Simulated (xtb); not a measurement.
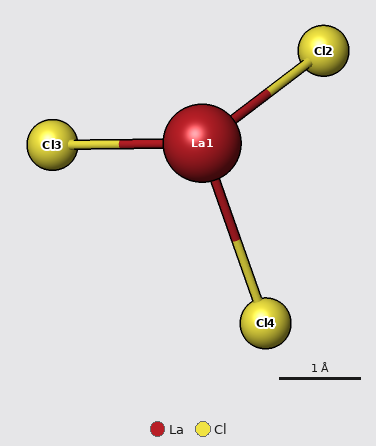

The structure as given in the input (ball-and-stick view, seen at a tilt; atoms are numbered from 1 in the order of the input). Sticks mark near contacts. Bond lengths as drawn: Cl–La 2.49 to 2.50 Å.

**LaCl3: energy and gradient calculation**

- system: LaCl3, multiplicity 3
- method: GFN2-xTB (xtb 6.7.1)

The geometry is that of the parent species in another charge or spin state. The geometry comes from this level: GFN2-xTB.

## The input (in.coord)
```
$coord angs
    -0.0159400    -0.0054900     1.0681700  La
     2.0523400    -0.0200200    -0.3256000  Cl
    -1.0015500     1.7859800    -0.3633800  Cl
    -1.0348400    -1.7604700    -0.3791900  Cl
$end
```

Run on 1 thread of Intel Xeon (Sapphire Rapids), 16 GiB of memory available, shared host.

Launch command:
```bash
xtb in.coord --json --gfn 2 --grad -c 0 -u 2 --parallel 1 | tee in.out
```

## What the program printed
```
* xtb version 6.7.1
   ID    Z sym.   atoms
    1   57 La     1
    2   17 Cl     2-4

           -------------------------------------------------
          |                Calculation Setup                |
           -------------------------------------------------

          program call               : xtb in.coord --json --gfn 2 --grad -c 0 -u 2 --parallel 1
          coordinate file            : in.coord
          omp threads                :                     1

           -------------------------------------------------
          |                 G F N 2 - x T B                 |
           -------------------------------------------------

      * Hamiltonian:
        H0-scaling (s, p, d)           1.850000    2.230000    2.230000
        zeta-weighting                 0.500000
      * Dispersion:
        s8                             2.700000
        a1                             0.520000
        a2                             5.000000
        s9                             5.000000
      * Repulsion:
        kExp                           1.500000    1.000000
        rExp                           1.000000
      * Coulomb:
        alpha                          2.000000
        third order                    shell-resolved
        anisotropic                    true
        a3                             3.000000
        a5                             4.000000
        cn-shift                       1.200000
        cn-exp                         4.000000
        max-rad                        5.000000

          ...................................................
          :                      SETUP                      :
          :.................................................:
          :  # basis functions                  40          :
          :  # atomic orbitals                  36          :
          :  # shells                           12          :
          :  # electrons                        24          :
          :  max. iterations                   250          :
          :  Hamiltonian                  GFN2-xTB          :
          :  restarted?                      false          :
          :  GBSA solvation                  false          :
          :  PC potential                    false          :
          :  electronic temp.          300.0000000     K    :
          :  accuracy                    1.0000000          :
          :  -> integral cutoff          0.2500000E+02      :
          :  -> integral neglect         0.1000000E-07      :
          :  -> SCF convergence          0.1000000E-05 Eh   :
          :  -> wf. convergence          0.1000000E-03 e    :
          :  Broyden damping             0.4000000          :
          :  net charge                          0          :
          :  unpaired electrons                  2          :
          ...................................................

 iter      E             dE          RMSdq      gap      omega  full diag
   1     -1.7944046 -0.179440E+01  0.569E+01    0.00       0.0  T
   2    -13.0041862 -0.112098E+02  0.284E+01    0.00       1.0  T
   3    -14.2987297 -0.129454E+01  0.175E+01    0.03       1.0  T
   4    -14.4456154 -0.146886E+00  0.154E+01    0.02       1.0  T
   5    -14.5162102 -0.705948E-01  0.143E+01    0.02       1.0  T
   6    -14.5963277 -0.801175E-01  0.131E+01    0.02       1.0  T
   7    -14.6092911 -0.129634E-01  0.129E+01    0.02       1.0  T
   8    -14.6349886 -0.256975E-01  0.124E+01    0.02       1.0  T
   9    -14.6714590 -0.364704E-01  0.118E+01    0.01       1.0  T
  10    -14.8020617 -0.130603E+00  0.918E+00    0.01       1.0  T
  11    -14.8813374 -0.792757E-01  0.720E+00    0.01       1.0  T
  12    -14.9108372 -0.294998E-01  0.614E+00    0.01       1.0  T
  13    -14.9084829  0.235432E-02  0.601E+00    0.01       1.0  T
  14    -14.9584368 -0.499539E-01  0.326E+00    0.00       1.0  T
  15    -14.9646091 -0.617229E-02  0.282E+00    0.00       1.0  T
  16    -14.9681407 -0.353159E-02  0.252E+00    0.00       1.0  T
  17    -14.9720182 -0.387755E-02  0.215E+00    0.00       1.0  T
  18    -14.9783620 -0.634372E-02  0.987E-01    0.01       1.0  T
  19    -14.9744965  0.386544E-02  0.164E+00    0.02       1.0  T
  20    -14.9748873 -0.390816E-03  0.145E+00    0.01       1.0  T
  21    -14.9750205 -0.133192E-03  0.136E+00    0.02       1.0  T
  22    -14.9757416 -0.721078E-03  0.133E+00    0.02       1.0  T
  23    -14.9785040 -0.276241E-02  0.773E-01    0.02       1.0  T
  24    -14.9790127 -0.508664E-03  0.619E-01    0.02       1.0  T
  25    -14.9795007 -0.487970E-03  0.344E-01    0.02       1.0  T
  26    -14.9796073 -0.106646E-03  0.269E-01    0.02       1.0  T
  27    -14.9796282 -0.209075E-04  0.188E-01    0.02       1.0  T
  28    -14.9796299 -0.168489E-05  0.169E-01    0.02       1.0  T
  29    -14.9796685 -0.385710E-04  0.868E-02    0.02       1.0  T
  30    -14.9796719 -0.339729E-05  0.531E-02    0.02       1.0  T
  31    -14.9796739 -0.198667E-05  0.285E-02    0.02       1.8  T
  32    -14.9796742 -0.309007E-06  0.171E-02    0.02       2.9  T
  33    -14.9796743 -0.112993E-06  0.113E-02    0.02       4.4  T
  34    -14.9796741  0.218885E-06  0.134E-02    0.02       3.7  T
  35    -14.9796741 -0.784063E-07  0.939E-03    0.02       5.3  T
  36    -14.9796743 -0.188783E-06  0.525E-03    0.02       9.5  T
  37    -14.9796743 -0.141020E-07  0.246E-03    0.02      20.3  T
  38    -14.9796743  0.380919E-08  0.241E-03    0.02      20.7  T
  39    -14.9796743 -0.393988E-08  0.154E-03    0.02      32.4  T
  40    -14.9796743 -0.271967E-08  0.505E-04    0.02      99.1  T
  41    -14.9796743  0.476721E-10  0.549E-04    0.02      91.2  T

   *** convergence criteria satisfied after 41 iterations ***

         #    Occupation            Energy/Eh            Energy/eV
      -------------------------------------------------------------
         1        2.0000           -1.1047016             -30.0605
       ...           ...                  ...                  ...
         7        2.0000           -0.4629410             -12.5973
         8        1.9803           -0.4531237             -12.3301
         9        1.9802           -0.4531203             -12.3300
        10        1.7308           -0.4503615             -12.2550
        11        1.7297           -0.4503562             -12.2548
        12        1.5791           -0.4497159             -12.2374
        13        0.4411           -0.3719425             -10.1211 (HOMO)
        14        0.2799           -0.3712694             -10.1028 (LUMO)
        15        0.2789           -0.3712649             -10.1026
        16        0.0001           -0.3631264              -9.8812
        17        0.0001           -0.3630236              -9.8784
        18                         -0.2856432              -7.7727
       ...                                ...                  ...
        36                          0.6818867              18.5551
      -------------------------------------------------------------
                  HL-Gap            0.0006731 Eh            0.0183 eV
             Fermi-level           -0.4107901 Eh          -11.1782 eV

 transition dipole moment (au) for excitation:          12          13
     X       Y       Z
   0.0021   0.0001   0.0000  total (au/Debye):    0.002   0.005
 dE (eV)             :    2.116
 oscillator strength :  0.31051E-06

 SCC (total)                   0 d,  0 h,  0 min,  0.013 sec
 SCC setup                      ...        0 min,  0.000 sec (  0.625%)
 Dispersion                     ...        0 min,  0.000 sec (  0.133%)
 classical contributions        ...        0 min,  0.000 sec (  0.090%)
 integral evaluation            ...        0 min,  0.001 sec (  8.417%)
 iterations                     ...        0 min,  0.009 sec ( 66.301%)
 molecular gradient             ...        0 min,  0.002 sec ( 11.942%)
 printout                       ...        0 min,  0.002 sec ( 12.408%)

         :::::::::::::::::::::::::::::::::::::::::::::::::::::
         ::                     SUMMARY                     ::
         :::::::::::::::::::::::::::::::::::::::::::::::::::::
         :: total energy             -14.970622249276 Eh    ::
         :: gradient norm              0.007108948809 Eh/a0 ::
         :: HOMO-LUMO gap              0.018315856780 eV    ::
         ::.................................................::
         :: SCC energy               -14.979673005956 Eh    ::
         :: -> isotropic ES            0.008889457286 Eh    ::
         :: -> anisotropic ES         -0.000017465174 Eh    ::
         :: -> anisotropic XC         -0.004680620023 Eh    ::
         :: -> dispersion             -0.004288980252 Eh    ::
         :: repulsion energy           0.009050756681 Eh    ::
         :: add. restraining           0.000000000000 Eh    ::
         :: total charge              -0.000000000971 e     ::
         :::::::::::::::::::::::::::::::::::::::::::::::::::::

           -------------------------------------------------
          |                Property Printout                |
           -------------------------------------------------

    * Orbital Energies and Occupations

         #    Occupation            Energy/Eh            Energy/eV
      -------------------------------------------------------------
         1        2.0000           -1.1047016             -30.0605
         2        2.0000           -1.1001020             -29.9353
         3        2.0000           -1.1000934             -29.9351
         4        2.0000           -0.5453542             -14.8398
         5        2.0000           -0.4640193             -12.6266
         6        2.0000           -0.4629893             -12.5986
         7        2.0000           -0.4629410             -12.5973
         8        1.9803           -0.4531237             -12.3301
         9        1.9802           -0.4531203             -12.3300
        10        1.7308           -0.4503615             -12.2550
        11        1.7297           -0.4503562             -12.2548
        12        1.5791           -0.4497159             -12.2374
        13        0.4411           -0.3719425             -10.1211 (HOMO)
        14        0.2799           -0.3712694             -10.1028 (LUMO)
        15        0.2789           -0.3712649             -10.1026
        16        0.0001           -0.3631264              -9.8812
        17        0.0001           -0.3630236              -9.8784
        18                         -0.2856432              -7.7727
        19                          0.0011641               0.0317
        20                          0.0012576               0.0342
        21                          0.0012640               0.0344
        22                          0.0020050               0.0546
        23                          0.0020100               0.0547
        24                          0.0020176               0.0549
       ...                                ...                  ...
        36                          0.6818867              18.5551
      -------------------------------------------------------------
                  HL-Gap            0.0006731 Eh            0.0183 eV
             Fermi-level           -0.4107901 Eh          -11.1782 eV

     #   Z          covCN         q      C6AA      α(0)
     1  57 La       2.122     0.183   805.885    81.159
     2  17 Cl       0.708    -0.061   100.710    15.349
     3  17 Cl       0.708    -0.061   100.704    15.349
     4  17 Cl       0.708    -0.061   100.716    15.350

 Mol. C6AA /au·bohr⁶  :       3285.247739
 Mol. C8AA /au·bohr⁸  :     413825.306360
 Mol. α(0) /au        :        127.206235

Wiberg/Mayer (AO) data.
largest (>0.10) Wiberg bond orders for each atom

 ---------------------------------------------------------------------------
     #   Z sym  total        # sym  WBO       # sym  WBO       # sym  WBO
 ---------------------------------------------------------------------------
     1  57 La   2.586 --     4 Cl   0.863     2 Cl   0.862     3 Cl   0.861
     2  17 Cl   1.102 --     1 La   0.862     4 Cl   0.120     3 Cl   0.120
     3  17 Cl   1.101 --     1 La   0.861     4 Cl   0.120     2 Cl   0.120
     4  17 Cl   1.103 --     1 La   0.863     2 Cl   0.120     3 Cl   0.120
 ---------------------------------------------------------------------------

Topologies differ in total number of bonds
Writing topology from bond orders to xtbtopo.mol

molecular dipole:
                 x           y           z       tot (Debye)
 q only:       -0.007      -0.001       0.491
   full:       -0.021      -0.008       1.440       3.660
molecular quadrupole (traceless):
                xx          xy          yy          xz          yz          zz
 q only:       -1.013      -0.001      -1.014      -0.045      -0.015       2.027
  q+dip:       -3.646       0.007      -3.650      -0.163      -0.051       7.296
   full:       -3.326       0.016      -3.333      -0.149      -0.043       6.659

           -------------------------------------------------
          | TOTAL ENERGY              -14.970622249276 Eh   |
          | GRADIENT NORM               0.007108948809 Eh/α |
          | HOMO-LUMO GAP               0.018315856780 eV   |
           -------------------------------------------------

------------------------------------------------------------------------
------------------------------------------------------------------------
 total:
 *  cpu-time:     0 d,  0 h,  0 min,  0.021 sec
 * ratio c/w:     1.000 speedup
 SCF:
 *  cpu-time:     0 d,  0 h,  0 min,  0.013 sec
 * ratio c/w:     1.000 speedup
```

## Standard error
```
normal termination of xtb
```

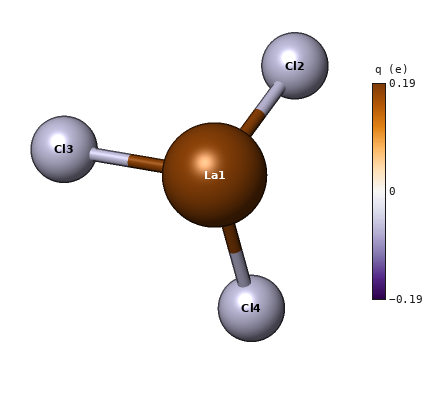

Mulliken charges, as the colour of each atom (ball-and-stick view, seen at a tilt; atoms are numbered from 1 in the order of the input). By element: La +0.18 and Cl −0.06 e.

## Key numbers

```json
{"quantity": "outcome", "value": "converged"}
{"quantity": "electrons treated", "value": "24"}
{"quantity": "total energy", "value": "−14.970622 hartree"}
{"quantity": "dispersion energy", "value": "−0.004289 hartree"}
{"quantity": "basis functions", "value": "40"}
{"quantity": "largest force", "value": "0.299 eV/Å"}
{"quantity": "dipole moment", "value": "3.66 D"}
{"quantity": "peak memory", "value": "0.071 GiB"}
```
